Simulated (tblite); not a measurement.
# Relaxed scan, with input and output: C$_{6}$H$_{10}$GeO

- system: C$_{6}$H$_{10}$GeO
- method: GFN2-xTB relaxed scan under a harmonic restraint, gas phase (tblite 0.8.0)

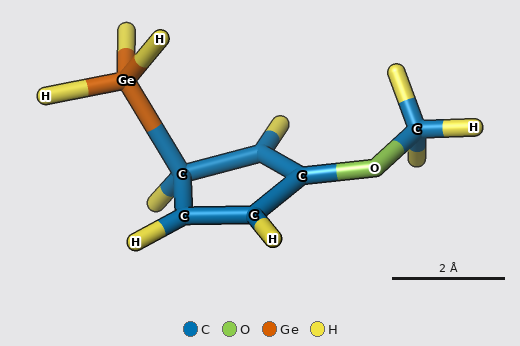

The structure as given in the input (stick view, seen at a tilt). Sticks mark near contacts. Bond lengths as drawn: C–C 1.34 to 1.48 Å, C–Ge 2.00 Å, C–H 1.07 to 1.10 Å, C–O 1.36 to 1.41 Å and Ge–H 1.49 to 1.50 Å.

## Summary

```csv
quantity,value
outcome,converged
hardware,"1 CPU thread, shared host"
wall time,2.2 s
peak memory,0.19 GiB
```

## Input
```
{"job": {"xc": "GFN2-xTB", "basis": "xTB", "coordinate": [["d", [12, 4], 1], ["d", [12, 6], -1]], "kind": "drive"}, "charge": 0, "multiplicity": 1}
C      2.895030     0.510151     0.566308
O      2.178254    -0.688302     0.408345
C      0.896140    -0.561791    -0.020309
C      0.180767     0.541177    -0.337580
C     -1.193131     0.123701    -0.707246
Ge    -2.409803     0.714328     0.759948
C     -1.134488    -1.353046    -0.650379
C      0.077546    -1.735013    -0.213128
H      2.989471     1.044613    -0.385073
H      3.883662     0.229878     0.925721
H      2.410936     1.167129     1.297255
H      0.501608     1.566848    -0.340538
H     -1.562224     0.532666    -1.647589
H     -2.442039     2.211839     0.844288
H     -3.816740     0.249191     0.526904
H     -1.933368     0.176901     2.066581
H     -1.959981    -1.989645    -0.915744
H      0.429601    -2.734308    -0.035130
```

The first line tells a small driver script what to run in tblite; the rest is the geometry in Å.

Run as:
```bash
OMP_NUM_THREADS=1 python <driver script> task.json out
```

## What the program printed
```
point  coordinate     E/eV
  0     -0.966     -649.99906
  1     -0.837     -649.87222
  2     -0.701     -649.67688
  3     -0.555     -649.42741
  4     -0.394     -649.14448
  5     -0.209     -648.88461
  6     -0.002     -648.77251
```

Hardware: one thread of Intel Xeon Platinum 8375C. The machine was shared with other jobs.
